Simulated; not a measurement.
# From PBE to G0W0: MoSi2N4/MoSi2N4 (MoSi2N4 type bilayer), part 2 of 3

Wanted: the gap of MoSi2N4/MoSi2N4 (MoSi2N4 type bilayer) with a many-body correction, and the time that it takes.

PBE, then G0W0 on it, plane waves, PAW. Known limits of the many-body steps: finite bands, screening cutoff and k mesh; no spin-orbit coupling in G0W0; screening cutoff under 40 eV in some runs.

So far. Step 2 (Relaxation): The program's warnings for this run: xc potential rough in thin density.

## (3) The PBE band structure

Levels along a band path and on the mesh show where this functional puts the band edges.

This step: DFT, PBE, plane waves, PAW; PAW set soft_1.

The cell differs from the one that the last finished run ended in (c 61.400 → 57.900 Å).

input.yaml

```yaml
crystal:
  lattice:
    - [2.8930144177, 0.0, 0.0]
    - [-1.4465072088, 2.5054239792, 0.0]
    - [0.0, 0.0, 57.9]
  atoms:
    - { symbol: Mo, position: [0.0, 0.0, 0.4104804936] }
    - { symbol: "N", position: [0.3333333333, 0.6666666667, 0.4319520247] }
    - { symbol: "N", position: [0.3333333333, 0.6666666667, 0.3890019749] }
    - { symbol: Si, position: [0.3333333333, 0.6666666667, 0.4619885964] }
    - { symbol: Si, position: [0.3333333333, 0.6666666667, 0.3589549054] }
    - { symbol: "N", position: [0.6666666667, 0.3333333333, 0.4707827309] }
    - { symbol: "N", position: [0.6666666667, 0.3333333333, 0.3501284131] }
    - { symbol: Mo, position: [0.0, 0.0, 0.5895195064] }
    - { symbol: "N", position: [0.3333333333, 0.6666666667, 0.6109980251] }
    - { symbol: "N", position: [0.3333333333, 0.6666666667, 0.5680479753] }
    - { symbol: Si, position: [0.3333333333, 0.6666666667, 0.6410450946] }
    - { symbol: Si, position: [0.3333333333, 0.6666666667, 0.5380114036] }
    - { symbol: "N", position: [0.6666666667, 0.3333333333, 0.6498715869] }
    - { symbol: "N", position: [0.6666666667, 0.3333333333, 0.5292172691] }
  periodic: [true, true, false]
kpoints:
  mp_grid: { grid: [9, 9, 1] }
  band_path:
    path:
      - [0, 0, 0]
      - [0.5, 0, 0]
      - [0.3333333333333, 0.3333333333333, 0]
      - [0, 0, 0]
    npoints: 10
hamiltonian:
  xc: pbe
  pseudopotentials: { kind: paw, paw: { folder: soft_1 } }
scf:
  occupations: { method: fermi_dirac, width: 0.02 }
  n_extra_bands: 8
output:
  eigenvalues: true
  forces: true
  stress: true
  write_density: true
  write_potential: true
  elf: true
  volumetric_format: npy
```

On the command line:

```bash
$ dft run input.yaml --threads 8 --pin off --max-ram 17510MiB --backend cpu --events-out ev --progress --plain --runs-dir out
```

Numbers of over 12 decimals in the logs are rounded to 6 here.

The program printed:

```text
[...]
Crystal: 14 atoms, lattice volume = 419.672 Å³
Basis set: ecut = 420 eV, 8173 PW (Γ), exchange–correlation on 40×40×800 points (8 copies of the dense FFT grid, shifted against one another)
Bands: 50, of which v1, the nominal top of the filled ones, is band 42 counted from 1 (41 counted from 0)
Symmetry: 12 space group operations
[...]
k-points: 12 of 81 (time reversal used)
[...]
SCF iter   1: F=—  HF=-15559.698977 eV  |F-HF|=—  |Δ(HF+E_count)|=         —  Δρ=1.21e-1  dr2=7.33e1  ethr=3.10e-3  ⟨swp⟩=14.4  Hψ=4712  notcnv=0
[...]
SCF iter  13: F=-15540.185089 eV  HF=-15540.185089 eV  |F-HF|=2.85e-8  |Δ(HF+E_count)|=   1.03e-8  Δρ=2.83e-6  dr2=3.62e-8  ethr=1.19e-10  ⟨swp⟩=31.7  Hψ=8446  notcnv=0
SCF 1 converged in 13 iterations: F = -15540.185089 eV  dr2 = 3.62e-8
[...]
NSCF: frozen V_eff on 31 k-points
[...]
SCF converged after 13 iterations
Free energy (F): -15540.185089 eV
[...]
Internal energy: -15540.185089 eV  (E = F + TS)
E sigma→0 (E₀):  -15540.185089 eV
Fermi energy:    -4.485355 eV
[...]
--- Forces (eV/Å), atoms counted from 1 ---
  atom   1  Mo    -0.00000000     0.00000000    -0.01101996
  atom   2  N      0.00000000     0.00000000     0.00348060
  atom   3  N      0.00000000     0.00000000    -0.00873308
  atom   4  Si     0.00000000     0.00000000     0.05051505
  atom   5  Si     0.00000000     0.00000000    -0.13406792
  atom   6  N     -0.00000000    -0.00000000     0.02657202
  atom   7  N     -0.00000000    -0.00000000    -0.06798545
  atom   8  Mo     0.00000000     0.00000000     0.01101996
  atom   9  N      0.00000000     0.00000000     0.00873308
  atom  10  N      0.00000000     0.00000000    -0.00348060
  atom  11  Si     0.00000000     0.00000000     0.13406792
  atom  12  Si     0.00000000     0.00000000    -0.05051505
  atom  13  N      0.00000000    -0.00000000     0.06798545
  atom  14  N     -0.00000000    -0.00000000    -0.02657202
  max |Σ_I F_I| component: 1.48e-15 eV/Å
--- 2D stress c σ (N/m, compression-positive) ---
        8.848320       0.000000       0.000000
        0.000000       8.848320       0.000000
        0.000000       0.000000       0.000000
  P = ½ c Tr σ = 8.8483 N/m
--- Band table (eV; the first three rows and the last of 12) ---
  k-point 0: bands = [... 38 lower, -7.8418, -7.5477, -5.4103, -5.3479, -2.5637, -2.5637, -2.5635, -2.5635, ... 4 higher]
  k-point 1: bands = [... 38 lower, -7.5775, -7.4201, -5.6465, -5.6189, -2.7592, -2.6997, -2.6048, -2.6045, ... 4 higher]
  k-point 2: bands = [... 38 lower, -7.7138, -7.5298, -6.3495, -6.3406, -2.6737, -2.6556, -2.6551, -2.6080, ... 4 higher]
  k-point 11: bands = [... 38 lower, -7.6624, -7.4934, -5.7115, -5.6882, -3.5959, -3.5959, -1.3030, -1.2687, ... 4 higher]
```

It took 11 s on 8 threads of Arm Neoverse V2, shared host; peak memory 1.5 GiB; 87 s of CPU time.

Reading the cycles: dr2 is the Hartree energy of the density residual (eV), the measure of convergence; HF is the Harris–Foulkes estimate of the energy, which meets the free energy F at convergence.

This step gave:

| Property | Result |
| --- | --- |
| filled bands | 42 |
| gap | 1.752 eV |
| valence top at | Γ |
| conduction bottom at | K |
| least direct gap | 2.092 eV |
| cell height | 57.9 Å |
| thickness between outer atoms | 17.36 Å |
| ionisation potential (top face) | 5.348 eV |
| electron affinity (top face) | 3.596 eV |

Over mesh and path the gap is 1.752 eV, from k = Γ to k = (0.333, 0.333, 0.000). The least direct gap found is 2.092 eV, at k = (0.333, 0.333, 0.000). The program's warnings for this run: xc potential rough in thin density.

The electronic bands at the labelled points (eV, zero at the top of the highest nominally filled band):

```csv
point,band 39,band 40,band 41,band 42,band 43,band 44,band 45,band 46
Γ,-2.49,-2.20,-0.06,0.00,2.78,2.78,2.78,2.78
M,-1.99,-1.84,-1.07,-1.03,2.32,2.45,2.81,2.94
K,-2.31,-2.15,-0.36,-0.34,1.75,1.75,4.04,4.08
Γ,-2.49,-2.20,-0.06,0.00,2.78,2.78,2.78,2.78
```

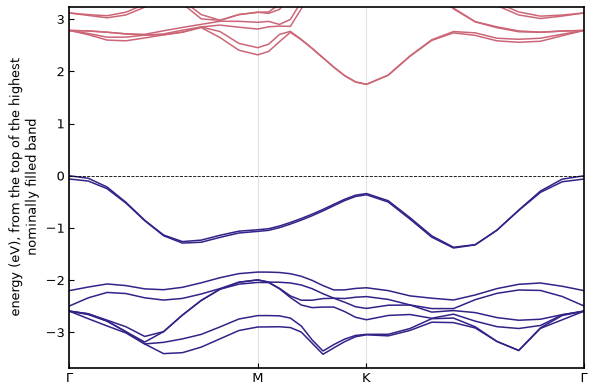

Electronic bands along the path; lines of filled and empty bands in two colours.

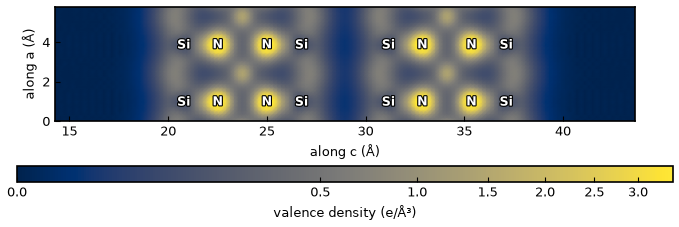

Valence density in the ca plane at fractional y = 0.667, with atoms of N and Si within 0.2 Å of it. It is the smooth field of the valence electrons, not physical close to the nuclei. The colour scale is stretched toward low values. The far vacuum is left out of the map.

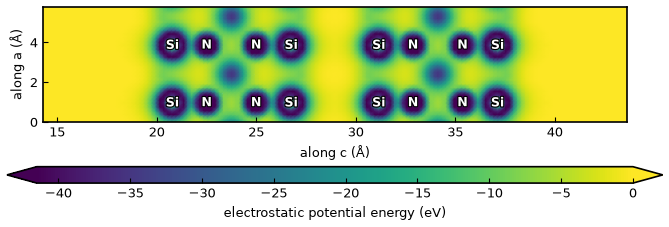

Electrostatic potential energy in the ca plane at fractional y = 0.667, with atoms of N and Si within 0.2 Å of it. With pseudopotentials it is smooth inside the atoms' cores, unlike the true potential. The far vacuum is left out of the map.

## (4) G0W0 on the 6×6×1 mesh

G0W0 replaces the xc potential by a self-energy built once from the orbitals of the start. Levels are corrected in the window of bands that the input names, at points of the mesh.

This step: G0W0 on PBE, plane waves, PAW; PAW set soft_1.

input.yaml: that of step 3 with these lines changed.

```diff
@@ -22,10 +22,3 @@
 kpoints:
-  mp_grid: { grid: [9, 9, 1] }
-  band_path:
-    path:
-      - [0, 0, 0]
-      - [0.5, 0, 0]
-      - [0.3333333333333, 0.3333333333333, 0]
-      - [0, 0, 0]
-    npoints: 10
+  mp_grid: { grid: [6, 6, 1] }
 hamiltonian:
@@ -34,11 +27,9 @@
 scf:
-  occupations: { method: fermi_dirac, width: 0.02 }
-  n_extra_bands: 8
-output:
-  eigenvalues: true
-  forces: true
-  stress: true
-  write_density: true
-  write_potential: true
-  elf: true
-  volumetric_format: npy
+  occupations: { method: fixed }
+  convergence: { dr2_threshold: 1.0e-10 }
+gw:
+  n_empty_bands: 388
+  ecut_chi: 55.0
+  qp_bands: [v4, c4]
+  qp_kpoints: band_edges
+  screening: { model: contour_deformation }
```

The program printed:

```text
[...]
Crystal: 14 atoms, lattice volume = 419.672 Å³
Basis set: ecut = 420 eV, 8173 PW (Γ)
Bands: 56, of which v1, the nominal top of the filled ones, is band 42 counted from 1 (41 counted from 0)
Symmetry: 12 space group operations
[...]
k-points: 7 of 36 (time reversal used)
[...]
SCF iter   1: F=—  HF=-15559.690593 eV  |F-HF|=—  |Δ(HF+E_count)|=         —  Δρ=1.21e-1  dr2=7.32e1  ethr=3.10e-3  ⟨swp⟩=7.4  Hψ=2293  notcnv=0  defer=78
[...]
SCF iter  17: F=-15540.181558 eV  HF=-15540.181558 eV  |F-HF|=9.86e-10  |Δ(HF+E_count)|=   1.01e-9  Δρ=5.83e-8  dr2=2.63e-11  ethr=1.00e-12  ⟨swp⟩=2.7  Hψ=1072  notcnv=0
SCF 1 converged in 17 iterations: F = -15540.181558 eV  dr2 = 2.63e-11
[...]
G₀W₀ screening: q 1/7
[... further progress lines ...]
SCF converged after 17 iterations
Free energy (F): -15540.181558 eV
[...]
Internal energy: -15540.181558 eV  (E = F + TS)
E sigma→0 (E₀):  -15540.181558 eV
Fermi energy:    -5.350166 eV
[...]
--- Band table (eV; the first three rows and the last of 7) ---
  k-point 0: bands = [... 38 lower, -7.8428, -7.5486, -5.4126, -5.3502, -2.5647, -2.5647, -2.5644, -2.5644, ... 10 higher]
  k-point 1: bands = [... 38 lower, -7.6311, -7.4751, -5.9838, -5.9726, -2.7499, -2.6787, -2.6404, -2.6400, ... 10 higher]
  k-point 2: bands = [... 38 lower, -7.6453, -7.4304, -6.6413, -6.6037, -2.5350, -2.5344, -2.5213, -2.4666, ... 10 higher]
  k-point 6: bands = [... 38 lower, -7.6625, -7.4936, -5.7119, -5.6886, -3.5986, -3.5986, -1.3032, -1.2689, ... 10 higher]
  ° read free of the cell's end (the report's vacuum.weakly_bound_levels)
--- G₀W₀: contour deformation, 6 samples at zero and on the imaginary axis and 2 off it, 36 q-points, 388 empty bands' worth ---
  eigenvalues of the whole cell's RPA ε∞ on this k-mesh (on a slab, of 1 + 4πα/V) = 1.2646, 3.8048, 3.8048; static W/v taken at q = 0 is 0.356942
  bands read: the sum over 430 bands ends inside a degenerate multiplet in 1 slot, whose members it reads at an even weight; the widest, k=0: bands 430 to 431 (counted from 1) at 1/2 each
  gw.qp_kpoints: band_edges: 6 of 7 stored k-points solved, in 1 pass; an edge of the gap read off the rows below is read off those points alone
    valence top: of the k-points left out ik 4 came nearest to being solved in a further pass, in band 42 (counted from 1, as in the quasiparticle table): it holds the edge there only if its correction is more favourable than any solved in that band by at least 1.278 eV; those differ by 0.254 eV
    conduction bottom: of the k-points left out ik 4 came nearest to being solved in a further pass, in band 43 (counted from 1, as in the quasiparticle table): it holds the edge there only if its correction is more favourable than any solved in that band by at least 0.666 eV; those differ by 0.357 eV
    ik  band        ε_KS         Σx   Σc(E_QP)       V_xc       Z   E_QP_lin       E_QP  E_QP is
     0    39     -7.8428   -21.0723     3.6773   -17.1983  0.7594    -8.0404    -8.0396  root
     0    40     -7.5486   -21.4218     3.6860   -17.5916  0.7622    -7.6932    -7.6928  root
     0    41     -5.4126   -20.9615     1.3967   -19.8688  0.7611    -5.1098    -5.1086  root
     0    42     -5.3502   -21.1029     1.4401   -19.9830  0.7615    -5.0312    -5.0299  root
     0    43     -2.5647   -15.2346    -3.8079   -20.2126  0.7529    -1.3585    -1.3945  root
     0    44     -2.5647   -15.2346    -3.8079   -20.2126  0.7529    -1.3585    -1.3945  root
     0    45     -2.5644   -15.2358    -3.8077   -20.2138  0.7529    -1.3582    -1.3941  root
     0    46     -2.5644   -15.2358    -3.8077   -20.2138  0.7529    -1.3582    -1.3941  root
     1    39     -7.6311   -21.5502     3.6713   -17.8189  0.7578    -7.6913    -7.6912  root
     1    40     -7.4751   -21.6626     3.6836   -17.9065  0.7600    -7.5476    -7.5475  root
     1    41     -5.9838   -20.9183     1.6975   -19.4688  0.7560    -5.7367    -5.7358  root
     1    42     -5.9726   -20.9245     1.7038   -19.4695  0.7563    -5.7249    -5.7240  root
     1    43     -2.7499   -14.6078    -3.7903   -19.4695  0.7627    -1.6515    -1.6785  root
     1    44     -2.6787   -14.8710    -3.7866   -19.7616  0.7600    -1.5444    -1.5747  root
     1    45     -2.6404   -15.4767    -3.8888   -20.5293  0.7534    -1.4416    -1.4766  root
     1    46     -2.6400   -15.4781    -3.8887   -20.5307  0.7534    -1.4410    -1.4760  root
     2    39     -7.6453   -21.1786     3.6795   -17.2787  0.7576    -7.8666    -7.8656  root
     2    40     -7.4304   -21.4410     3.6645   -17.5943  0.7602    -7.6132    -7.6126  root
     2    41     -6.6413   -20.2686     1.8646   -18.5290  0.7541    -6.5165    -6.5162  root
     2    42     -6.6037   -20.3841     1.9202   -18.5899  0.7548    -6.4781    -6.4778  root
     2    43     -2.5350   -16.3007    -4.3392   -21.8203  0.7498    -1.3160    -1.3546  root
     2    44     -2.5344   -16.3029    -4.3392   -21.8227  0.7497    -1.3152    -1.3538  root
     2    45     -2.5213   -14.2552    -4.0721   -19.3965  0.7614    -1.4226    -1.4521  root
     2    46     -2.4666   -14.6542    -4.0767   -19.8288  0.7578    -1.3358    -1.3688  root
     3    39     -7.3438   -21.7507     3.4446   -18.4747  0.7510    -7.1757    -7.1751  root
     3    40     -7.1931   -21.5856     3.7319   -17.6355  0.7619    -7.4122    -7.4114  root
     3    41     -6.4144   -20.0779     1.7946   -18.3900  0.7618    -6.3079    -6.3077  root
     3    42     -6.3830   -20.1842     1.8520   -18.4401  0.7620    -6.2752    -6.2750  root
     3    43     -3.0318    -8.4734    -4.1520   -13.4486  0.8010    -2.1963    -2.2087  root
     3    44     -2.8948    -8.7231    -4.1974   -13.7932  0.7976    -2.0073    -2.0222  root
     3    45     -2.5370    -9.3148    -4.2186   -14.4745  0.7902    -1.5764    -1.5959  root
     3    46     -2.4083   -10.1253    -4.2985   -15.4073  0.7843    -1.4015    -1.4247  root
     5    39     -7.5899   -21.4258     3.7400   -17.4435  0.7568    -7.8333    -7.8321  root
     5    40     -7.4250   -21.6045     3.7349   -17.6496  0.7597    -7.6459    -7.6450  root
     5    41     -6.3318   -20.8479     1.7401   -19.3504  0.7567    -6.0902    -6.0893  root
     5    42     -6.3015   -20.9485     1.7960   -19.3959  0.7571    -6.0591    -6.0582  root
     5    43     -2.7967   -16.8616    -3.8416   -21.8455  0.7504    -1.6203    -1.6544  root
     5    44     -2.7875   -16.9205    -3.8417   -21.9094  0.7499    -1.6057    -1.6403  root
     5    45     -1.6618   -15.4839    -4.8492   -21.4874  0.7418    -0.4617    -0.5075  root
     5    46     -1.6478   -16.7634    -4.9204   -22.8740  0.7326    -0.4047    -0.4576  root
     6    39     -7.6625   -21.0114     3.4968   -17.1528  0.7578    -8.0273    -8.0244  root
     6    40     -7.4936   -21.1600     3.4493   -17.4092  0.7617    -7.7969    -7.7951  root
     6    41     -5.7119   -20.8800     1.2641   -19.9751  0.7617    -5.3543    -5.3527  root
     6    42     -5.6886   -20.9573     1.3132   -20.0058  0.7619    -5.3284    -5.3269  root
     6    43     -3.5986   -17.2280    -3.2416   -21.5659  0.7565    -2.4771    -2.5024  root
     6    44     -3.5986   -17.2280    -3.2416   -21.5659  0.7565    -2.4771    -2.5024  root
     6    45     -1.3032   -15.8953    -5.0264   -22.0581  0.7334    -0.1158    -0.1668  root
     6    46     -1.2689   -16.1717    -5.0611   -22.3836  0.7304    -0.0640    -0.1182  root
```

Elapsed: 3.4 min, on 8 threads; peak memory 7.7 GiB; 26 min of CPU time.

This step gave:

```yaml
bands_summed: 430
plane_waves_in_the_screening_matrix: 389
q_points_in_the_mesh: 36
g0w0_gap_over_the_corrected_points: 2.528 eV
k_of_the_valence_top: 0, 0, 0
k_of_the_conduction_bottom: 0.3333, 0.3333, 0
starting_gap_on_the_mesh: 1.752 eV
z_at_the_valence_top: 0.7615
z_at_the_conduction_bottom: 0.7565
least_direct_g0w0_gap_over_the_corrected_points: 2.824 eV
```

Over 6 of 7 irreducible mesh points the G0W0 gap is 2.528 eV, from k = Γ to k = (0.333, 0.333, 0.000). The PBE gap of this run on the mesh is 1.752 eV. The two states that bound the G0W0 gap lie that far apart at the start, so the correction of the gap is 2.528 − 1.752 = +0.776 eV. The start of this run differs from the step before in mesh (9×9×1 and 6×6×1).

Labels follow the order of the start: v1 is the top filled band, c1 the lowest empty one; levels that stay degenerate share a row, the window can cut a multiplet, doubted levels are not marked in this list, bands outside the window were not corrected, and the list may be a part of the corrected levels. The levels before and after the correction (eV, zero at the valence-band top of each column):

```csv
,conduction bottom,valence top
Kohn-Sham,1.75,0.00
G0W0,2.53,0.00
```

```csv
,level,occupation,energy (eV)
Kohn-Sham,Γ v3,2,-2.198
Kohn-Sham,Γ v2,2,-0.062
Kohn-Sham,Γ v1,2,0.000
Kohn-Sham,Γ c1-c3,0,2.786
Kohn-Sham,(0.333 0.333 0) v3,2,-2.143
Kohn-Sham,(0.333 0.333 0) v2,2,-0.362
Kohn-Sham,(0.333 0.333 0) v1,2,-0.338
Kohn-Sham,(0.333 0.333 0) c1-c2,0,1.752
Kohn-Sham,(0.333 0.333 0) c3,0,4.047
G0W0,Γ v3,2,-2.663
G0W0,Γ v2,2,-0.079
G0W0,Γ v1,2,0.000
G0W0,Γ c1-c3,0,3.635
G0W0,(0.333 0.333 0) v3,2,-2.765
G0W0,(0.333 0.333 0) v2,2,-0.323
G0W0,(0.333 0.333 0) v1,2,-0.297
G0W0,(0.333 0.333 0) c1-c2,0,2.528
G0W0,(0.333 0.333 0) c3,0,4.863
```

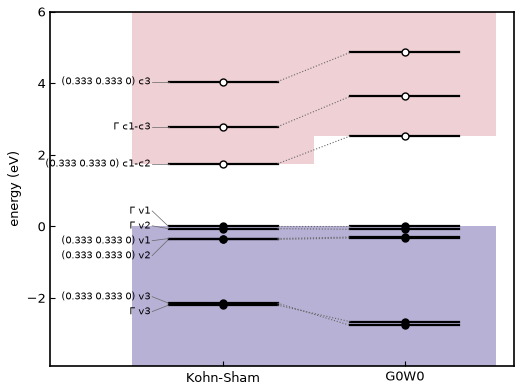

Levels before and after the correction. Shaded: valence and conduction bands. Filled marks are occupied levels, open marks empty ones.

The parts of the quasiparticle energy for the two states that bound the G0W0 gap, in eV on the run's own scale (QP = start + Σx + Σc − Vxc, with Σc at the quasiparticle energy):

```csv
edge,k,band,start,Σx,Σc,Vxc,Z,QP
valence top,Γ,42,−5.350,−21.103,1.440,−19.983,0.761,−5.030
conduction bottom,"(0.333, 0.333, 0.000)",43,−3.599,−17.228,−3.242,−21.566,0.756,−2.502
```

(Part 2 of 3 ends here.)

[Paths, hosts, dates, memory and timing lines, banners, echoed tables and standing remarks are left out of the program output.]

[Logs are printed without paths, hosts, clocks, repeated set-up lines and the standing remarks that a program may print on its own settings, such as how far it seeks lower states.]

[Runs of the session that timed out or met a known fault of the program may be left out.]

[Cells called generated may have been cut or substituted from an entry of the Crystallography Open Database or the Materials Project.]

[Hosts, paths, dates, database ids (printed as entryN), source tags and the programs' standing remarks are cut or masked in the printed files.]
